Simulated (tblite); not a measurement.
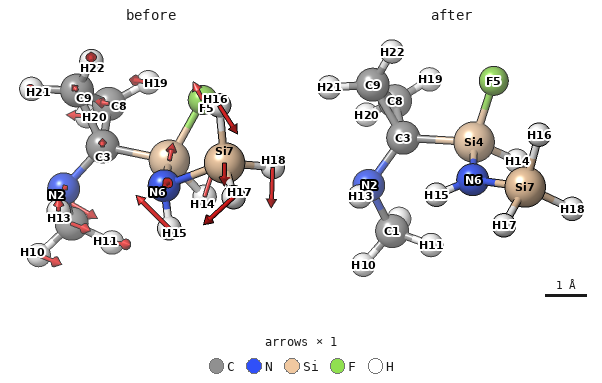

The structure of C4H13FN2Si2 before (left) and after (right) a relaxation, at one scale. The red arrows give the displacements, at their true length.

A ball-and-stick model, seen from a free direction.

All numbers below come from GFN2-xTB geometry optimisation, gas phase (tblite). 

Summarise the run.

Answer. The energy falls by 1.041 eV in 171 geometry steps. An H atom moves most after the best rigid fit: 1.17 Å. Largest moves by element: H 1.17 Å, C 0.69 Å, Si 0.61 Å, F 0.53 Å, N 0.47 Å. Near-neighbour distances that change, for instance: N–Si 1.815 → 1.737 Å, F–Si 1.695 → 1.619 Å, C–H 1.139 → 1.080 Å, N–Si 1.776 → 1.719 Å. Among the angles between lasting bonds that change: Si–N–Si 106.7° → 126.7°, Si–N–H 103.3° → 115.7°, Si–N–H 107.6° → 117.0°. Among other motions, torsion angles change about C–N by about 20°.

Timing: the GFN2-xTB geometry optimisation behind this (22 atoms in its input) needed 2.9 s on one thread of Arm Neoverse N1, with a peak memory of 0.18 GiB. The host was shared, so the time is rough.
